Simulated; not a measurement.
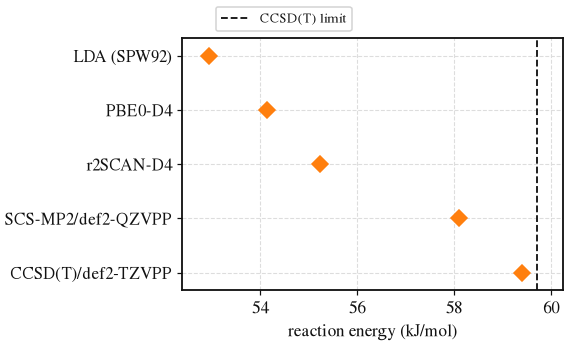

Electronic reaction energy of C₂H₅GaS ([CH3][Ga]1[CH2][S]1) + SnH₄S ([SH][SnH3]) → CH₆SSn (C[S][SnH3]) + CH₃GaS ([CH2]1[S][GaH]1) (SMILES in brackets) at several levels (functionals in def2-TZVPP unless a basis is named), isolated molecules at PBE0-D4 triple-zeta geometries, minima by their frequencies, no zero-point or thermal terms. The line is frozen-core CCSD(T) at the basis limit (MP2 extrapolated from triple and quadruple zeta, plus CCSD(T) less MP2 in a smaller set). The distance of SCS-MP2/def2-QZVPP and CCSD(T)/def2-TZVPP to the limit includes basis error. Core potentials past Kr.

**Which level comes closest to the line (CCSD(T) limit), and which misses most?**

Closest CCSD(T)/def2-TZVPP (59.4 kJ/mol), against 59.7 kJ/mol; farthest LDA (SPW92) (52.9 kJ/mol).

**Give the values.**

```
             level  kJ/mol  less CCSD(T) limit
       LDA (SPW92)    52.9                −6.8
           PBE0-D4    54.1                −5.6
         r2SCAN-D4    55.2                −4.5
SCS-MP2/def2-QZVPP    58.1                −1.6
CCSD(T)/def2-TZVPP    59.4                −0.3
     CCSD(T) limit    59.7                 0.0
```

Known limits of this run: no scalar relativity up to krypton; outer-core shells are correlated without core-valence functions, which makes the correlated values less sure; spin-orbit coupling is left out, and with Sn it can shift these values.
